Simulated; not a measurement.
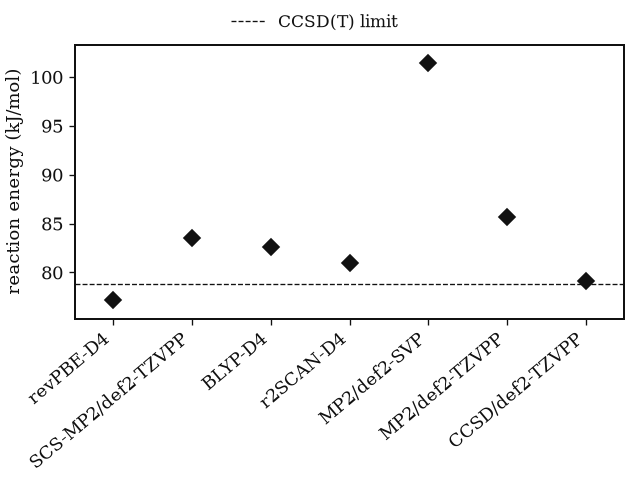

Electronic reaction energy of C₂H₅F₃OTi (CC[O][Ti]([F])([F])[F]) + NH₃ (N) → TiNH₂F₃ ([NH2][Ti]([F])([F])[F]) + C₂H₆O (CCO) (SMILES in brackets) at several levels (functionals in def2-TZVPP unless a basis is named), isolated molecules at PBE0-D4 triple-zeta geometries, minima by their frequencies, no zero-point or thermal terms. The line is frozen-core CCSD(T) at the basis limit (MP2 extrapolated from triple and quadruple zeta, plus CCSD(T) less MP2 in a smaller set). The distance of SCS-MP2/def2-TZVPP, MP2/def2-SVP, MP2/def2-TZVPP and CCSD/def2-TZVPP to the limit includes basis error.

What do zero-point energy and temperature add?

Zero-point change −0.9 kJ/mol; at 298.15 K and 1 bar the CCSD(T) limit plus thermal terms gives an enthalpy of reaction of 75.6 and a free energy of 73.8 kJ/mol (harmonic PBE0-D4 modes, ideal gas).

Give the values.

```tsv
level	kJ/mol	less CCSD(T) limit
revPBE-D4	77.2	−1.7
SCS-MP2/def2-TZVPP	83.5	4.6
BLYP-D4	82.6	3.7
r2SCAN-D4	81.0	2.1
MP2/def2-SVP	101.4	22.5
MP2/def2-TZVPP	85.7	6.9
CCSD/def2-TZVPP	79.1	0.3
CCSD(T) limit	78.9	0.0
```

Note: no scalar relativity up to krypton; outer-core shells are correlated without core-valence functions, which makes the correlated values less sure; one conformer of each flexible molecule.
